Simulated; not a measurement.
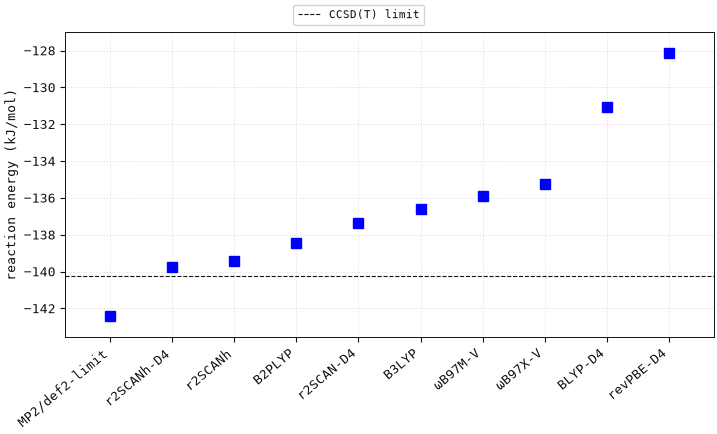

Electronic reaction energy of CH₃BOSe ([SeH]C1BO1) + GaHCl₂ ([Cl][GaH][Cl]) → GaHSeCl₂ ([Cl][Ga]([Cl])[SeH]) + CH₃BO (B1CO1) (SMILES in brackets) at several levels (functionals in def2-TZVPP unless a basis is named), isolated molecules at PBE0-D4 triple-zeta geometries, minima by their frequencies, no zero-point or thermal terms. The line is frozen-core CCSD(T) at the basis limit (MP2 extrapolated from triple and quadruple zeta, plus CCSD(T) less MP2 in a smaller set). B2PLYP holds a correlation term that converges slowly with the basis, so part of the distance to the limit is basis error. No dispersion term is added to r2SCANh, B2PLYP and B3LYP.

> What do zero-point energy and temperature add?

Zero-point change 9.0 kJ/mol; at 298.15 K and 1 bar the CCSD(T) limit plus thermal terms gives an enthalpy of reaction of −129.9 and a free energy of −132.4 kJ/mol (harmonic PBE0-D4 modes, ideal gas).

> Give the values.

```csv
level,kJ/mol,less CCSD(T) limit
MP2/def2-limit,−142.4,−2.2
r2SCANh-D4,−139.7,0.5
r2SCANh,−139.4,0.8
B2PLYP,−138.4,1.8
r2SCAN-D4,−137.4,2.9
B3LYP,−136.6,3.6
ωB97M-V,−135.9,4.3
ωB97X-V,−135.3,5.0
BLYP-D4,−131.1,9.2
revPBE-D4,−128.1,12.1
CCSD(T) limit,−140.2,0.0
```

Note: no scalar relativity up to krypton; outer-core shells are correlated without core-valence functions, which makes the correlated values less sure.
